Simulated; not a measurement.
# Where the states of ionic liquid BMIM+ Cl- with water at 300 K lie

Ionic liquid BMIM+ Cl- with water at 300 K. The cell, 235 atoms, is a snapshot of molecular dynamics with a classical force field. Computed with PBE (a plane-wave cutoff of 420 eV and the Γ point alone). The curves show what each element contributes.

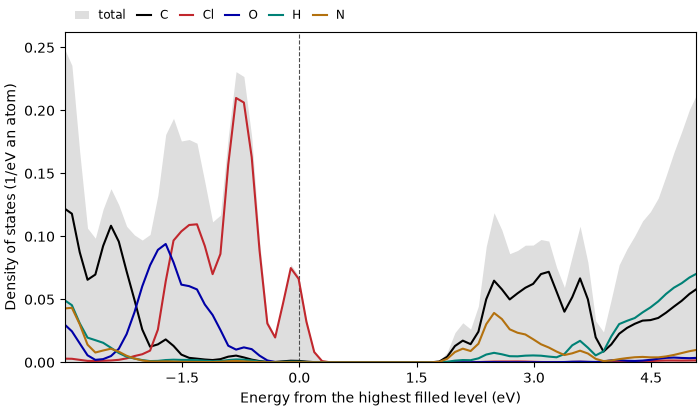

The gap between the highest filled and the lowest empty level is 2.1 eV. Only the Γ point was run; other k-points may narrow this a little. The uppermost 1.5 eV of filled states are mostly Cl p (about 80 %), then O p (15 %). In the first eV above the gap, C p has the largest share (about 55 %). The coloured curves come from projections on atomic orbitals, which miss part of the empty states. Gaps from PBE are as a rule too small. This cell is one sample of the disorder; single levels at the edges of the gap, and with them its width, differ from sample to sample.

Measured cost: 54 s on 4 threads of Arm Neoverse V2, shared host (SCF and DOS, PBE+D3(BJ), H138C64N16Cl8O9, 235 atoms, k-mesh 1×1×1, cutoff 420 eV).
